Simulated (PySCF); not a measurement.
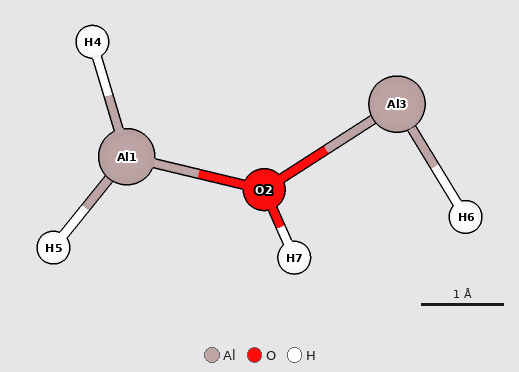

Figure 1. The structure (ball-and-stick view, seen at a tilt; atoms are numbered from 1 in the order of the input). Sticks mark near contacts.

# Al$_{2}$H$_{4}$O: a changed input and its effect

System: Al$_{2}$H$_{4}$O.
Method of run 1: RHF-CCSD(T), frozen core/def2-TZVPP, density fitting (PySCF 2.14.0).

The geometry comes from this level: PBE0-D4/def2-TZVP. Text and figures count atoms from 1; the logs count them from 0 in places.

## Input file, run 1
```python
import json, numpy as np
from pyscf import gto, scf, dft, mp, cc
EV, BOHR = 27.211386245988, 0.529177210903
mol = gto.M(atom="""
Al -1.502766 0.557964 -0.559813
O -0.204174 0.026037 0.462056
Al 1.724303 -0.710349 0.003960
H -1.268338 0.430288 -2.103180
H -2.767089 1.104159 0.206443
H 1.859128 -0.748642 1.681007
H -0.244110 0.053111 1.422257
""", basis="def2-tzvpp", charge=0, spin=0, max_memory=4335, verbose=0)
def mean_field(mol, dm=None):
    mf = scf.RHF(mol).density_fit()
    mf.conv_tol = 1e-9
    mf.kernel(dm0=dm)
    if not mf.converged: mf = mf.newton().run(mf.mo_coeff, mf.mo_occ)
    assert mf.converged
    return mf
def d4(mol):
    return 0.0, np.zeros((7, 3))
def energy_and_gradient(mol, dm=None):
    mf = mean_field(mol, dm); e, g = d4(mol)
    return mf, (mf.e_tot + e) * EV, (mf.nuc_grad_method().kernel()[:7] + g) * EV / BOHR
out = {}
mf = mean_field(mol); frozen = 11
print(f"Hartree-Fock energy {mf.e_tot * EV:.6f} eV")
m2 = mp.MP2(mf, frozen=frozen or None).run()
out.update(reference=mf.e_tot * EV, same_spin=m2.e_corr_ss * EV, opposite_spin=m2.e_corr_os * EV, energy=m2.e_tot * EV, converged=True, frozen=frozen)
print(f"MP2 correlation {m2.e_corr * EV:.6f} eV")
c = cc.CCSD(mf, frozen=frozen or None); c.conv_tol = 1e-7; c.max_cycle = 80; eris = c.ao2mo(); c.kernel(eris=eris); t = c.ccsd_t(eris=eris)
t1 = c.t1 if isinstance(c.t1, tuple) else (c.t1, c.t1); t2 = c.t2 if isinstance(c.t2, tuple) else (c.t2,)
T1 = np.sqrt(sum((a**2).sum() for a in t1) / 2 / (mol.nelectron - 2 * frozen))
print(f"CCSD correlation {c.e_corr * EV:.6f} eV, (T) {t * EV:.6f} eV, T1 diagnostic {T1:.4f}")
out.update(ccsd=c.e_corr * EV, triples=t * EV, t1=T1, largest_double=max(abs(a).max() for a in t2 if a.size), energy=(c.e_tot + t) * EV, converged=bool(c.converged))
out['triplet_stable'] = bool(mf.stability(internal=False, external=True, return_status=True)[3])
out['s2'] = mf.spin_square()[0]; out['nelec'] = mol.nelec
print(f"Total energy {out['energy']:.6f} eV, <S^2> {out['s2']:.4f}")
json.dump(out, open("out.json", "w"), default=float)
```

Launched with:
```bash
OMP_NUM_THREADS=2 python run.py
```

Hardware: 2 threads of Oxide Virtual Turin-like, 27 GiB of memory available, shared host.

## Output (run 1)
```
Hartree-Fock energy -15267.863663 eV
MP2 correlation -10.861012 eV
CCSD correlation -11.874215 eV, (T) -0.365524 eV, T1 diagnostic 0.0131
Total energy -15280.103402 eV, <S^2> 0.0000
```

The input of run 2 differs as follows (lines with − go, lines with + come):
```diff
-Al -1.502766 0.557964 -0.559813
-O -0.204174 0.026037 0.462056
-Al 1.724303 -0.710349 0.003960
-H -1.268338 0.430288 -2.103180
-H -2.767089 1.104159 0.206443
-H 1.859128 -0.748642 1.681007
-H -0.244110 0.053111 1.422257
+Al -1.455644 0.303318 -0.787344
+O -0.000003 -0.000342 -0.000197
+Al 1.455585 -0.303504 0.787261
+H -1.569277 -0.032946 -2.329561
+H -2.655662 0.913612 0.044475
+H 1.568146 0.030719 2.330005
+H 2.656640 -0.911348 -0.044851
```

Predict how the results change.

With the same method and basis, run 2 lies 51.4 kcal/mol lower.

## Output (run 2)
```
Hartree-Fock energy -15270.311059 eV
MP2 correlation -10.820219 eV
CCSD correlation -11.673366 eV, (T) -0.349623 eV, T1 diagnostic 0.0124
Total energy -15282.334048 eV, <S^2> 0.0000
```

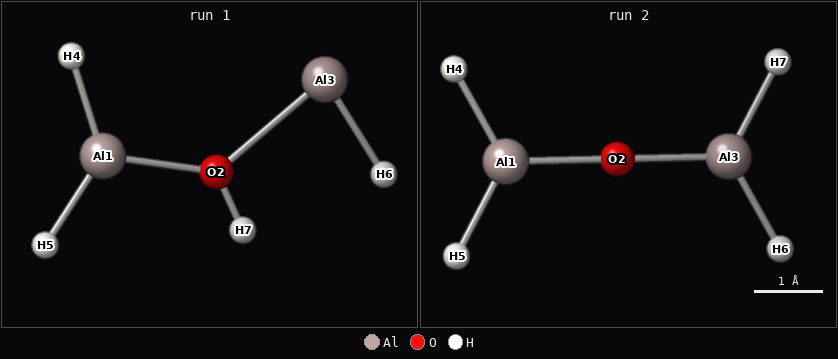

Figure 2. The two input geometries at one scale (ball-and-stick view, seen at a tilt). H7 moves most after the best rigid fit: 3.03 Å. By element the largest moves are H 3.03 Å, Al 1.17 Å, O 0.34 Å. Among the contacts that change: O2–H7 0.961 → 2.809 Å, Al3–H7 2.543 → 1.583 Å, O2–Al3 2.115 → 1.682 Å, Al3–H6 1.683 → 1.583 Å.

## The two runs side by side

| quantity | run 1 | run 2 |
| --- | --- | --- |
| outcome | converged | converged |
| total energy (hartree) | −561.533443 | −561.615418 |
| wall time (shared host) | 3.4 min | 2.9 min |
